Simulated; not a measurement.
**BClFHSi (SMILES FB[Si]Cl): density, localisation and related maps**

The calculation's input:

```
crystal:
  periodic: [false, false, false]
  atoms:
    - {symbol: B, position_ang: [-0.903426, -0.393010, -1.064670]}
    - {symbol: Cl, position_ang: [0.471400, -1.334831, 1.347741]}
    - {symbol: F, position_ang: [-0.125126, -0.266624, -2.138270]}
    - {symbol: Si, position_ang: [-0.354924, 0.532014, 0.708500]}
    - {symbol: H, position_ang: [-1.880714, -1.080870, -1.176511]}
basis:
  gaussian: {orbitals: def2-TZVPD}
magnetization: {spin_polarized: false}
hamiltonian: {xc: {name: PBE0}}
output: {forces: true, orbitals: {seedname: orbitals}}
```

Run with:

```sh
dft run input.yaml --threads 2 --pin off --max-ram 4350MiB --events-out events.jsonl --progress --plain --runs-dir runs
```

Geometry: B3LYP-D3(BJ)/6-311G**.

Computed with isolated molecule in a Gaussian basis; Kohn-Sham density functional theory, functional PBE0.

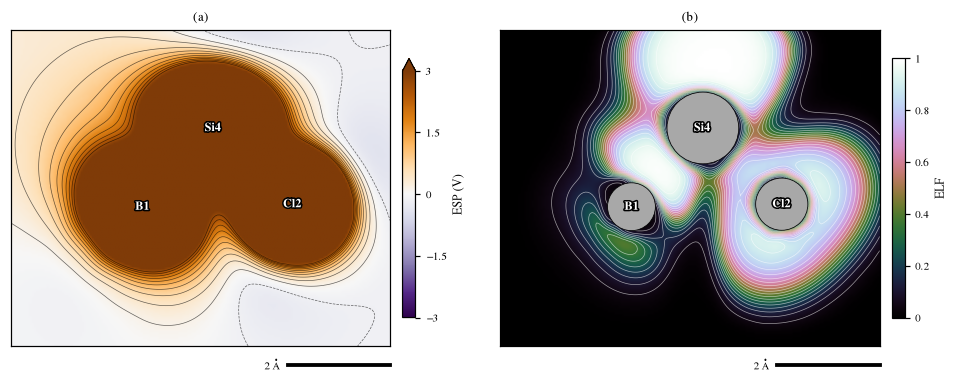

Figure 1. (a) molecular electrostatic potential; (b) electron localisation function on the plane of atoms B1, Si4 and Cl2. Grey discs cover the atomic cores in the ELF map.

### What does the map show?

- The plane passes through B, Cl and Si nuclei.
- Si–B (2.07 Å): the ELF peaks at about 1 between the atoms: localised, covalent bonding.
- Si–Cl (2.14 Å): the ELF peaks at about 0.85 between the atoms: a shared but strongly polarised pair.
- The ELF also peaks beside Cl2 and Si4, away from the bonds: lone-pair regions.
- In this plane, outside the dense part of the molecule, the potential is most negative (−0.4 V) near Cl2.

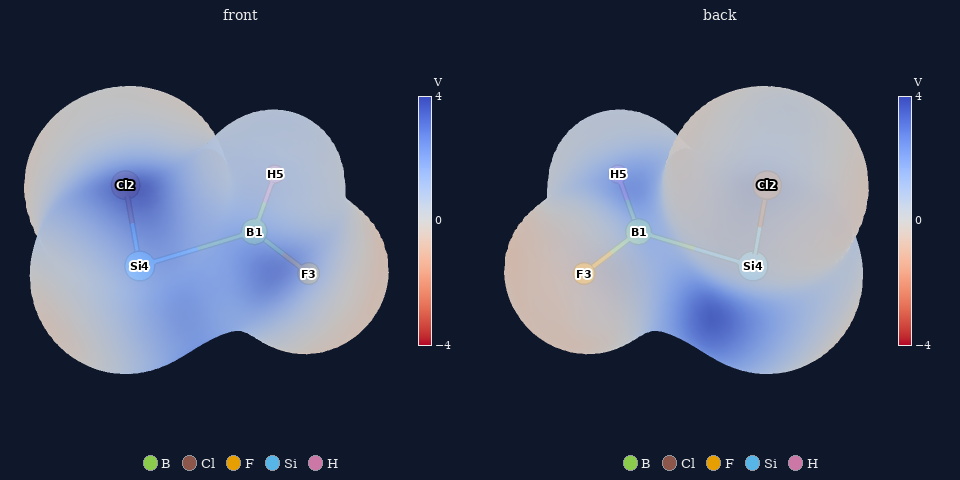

Figure 2. The electrostatic potential painted on the density surface at 0.004 e/bohr³, seen from the front and from behind; red is negative and blue positive.

### Which sites attract a positive test charge, and which a negative one?

A positive charge is drawn to the negative regions and a negative charge to the positive ones. The most negative region (about −0.6 V) lies over F3, the most positive (about +3.5 V) over Si4. Cl2 shows a σ-hole: about +0.3 V at the tip opposite its bond, against about −0.1 V on its flanks.

### What dipole moment does the calculation give?

Its dipole moment is 1.31 D.

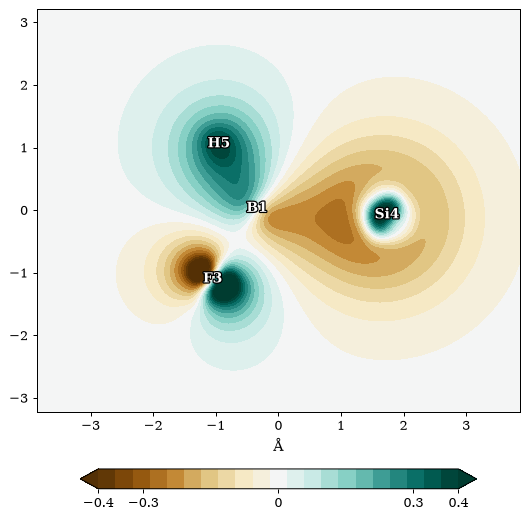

Figure 3. The HOMO−1 on the plane of atoms F3, B1 and Si4 (values in Å⁻³ᐟ²; the overall sign is arbitrary).

### What is the character of this orbital?

It lies mainly on Si4 (about 40 %), Cl2 (about 35 %), B1 (about 10 %), F3 (about 10 %) and H5 (about 5 %). Its energy is −9.52 eV.

The run behind this (5 atoms in its input) needed 1.9 s on 2 threads of Intel Xeon 6975P-C (Granite Rapids). The host was shared with other jobs. The program was a development build.
